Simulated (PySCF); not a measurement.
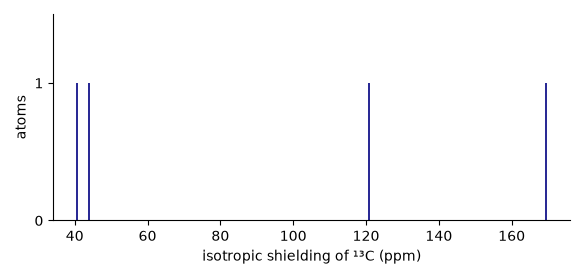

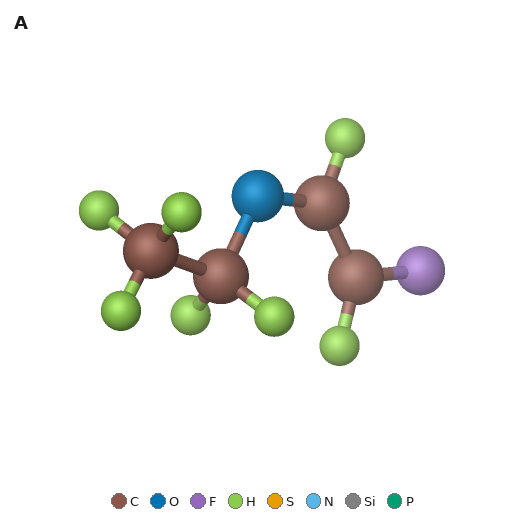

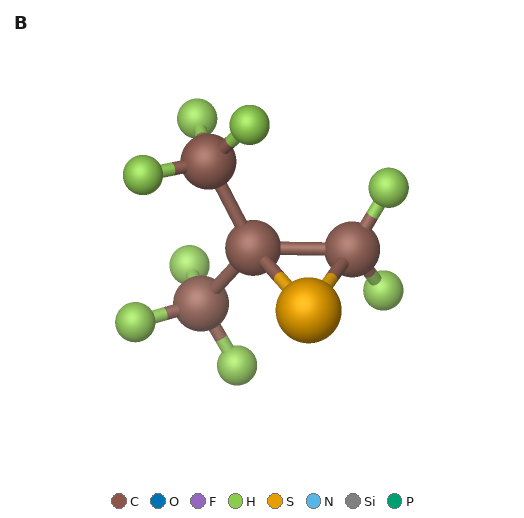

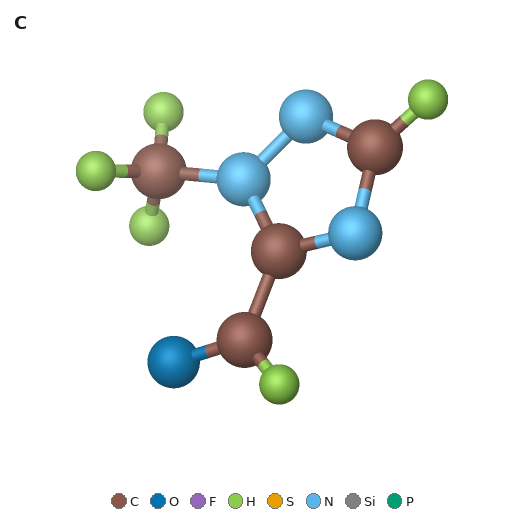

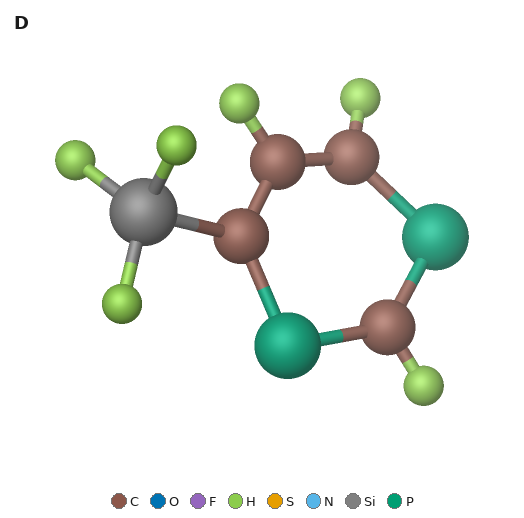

The sticks are computed shieldings of one of the molecules, for one fixed geometry (GFN2-xTB) with near-equal lines merged to their mean. Low shielding means a high chemical shift. Method: GIAO PBE0/pcSseg-1 NMR shielding, non-relativistic, gas phase (PySCF 2.14.0).

### Which molecule gives this pattern?

A, `CCO/C=C/F`. Its 4 C atoms give lines at 40.5, 43.8, 120.7, 169.6 ppm.

Run times: 4 timed runs behind this (PBE0/pcSseg-1 NMR shielding; inputs of 13 atoms) took 12 to 29 s of wall time each, on one thread (processor not recorded).
